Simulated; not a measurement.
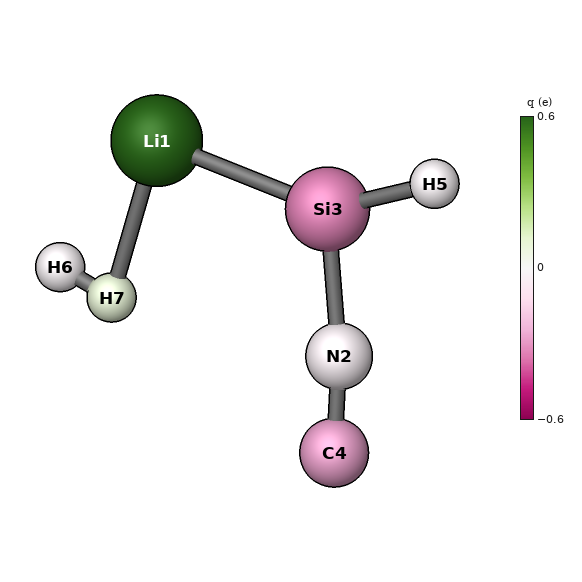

Atoms are coloured by their Mulliken charges. The species is neutral and a spin doublet. Computed geometry: PBE0-D4/def2-TZVP optimisation. No frequency run is at hand to confirm it as a minimum. Level of theory: UKS PBE0-D4/def2-TZVP.

List the Mulliken charges.

| atom | value (e) |
| --- | --- |
| Li1 | 0.59 |
| N2 | −0.04 |
| Si3 | −0.33 |
| C4 | −0.27 |
| H5 | −0.02 |
| H6 | −0.02 |
| H7 | 0.09 |

Mulliken values depend strongly on the basis set and can even reverse the polarity of a bond.

The PBE0-D4/def2-TZVP run behind this (7 atoms in its input) took 1.8 min (wall time) on 2 threads of Arm Neoverse V2. The host was shared, so the time is rough. The program was a development build.
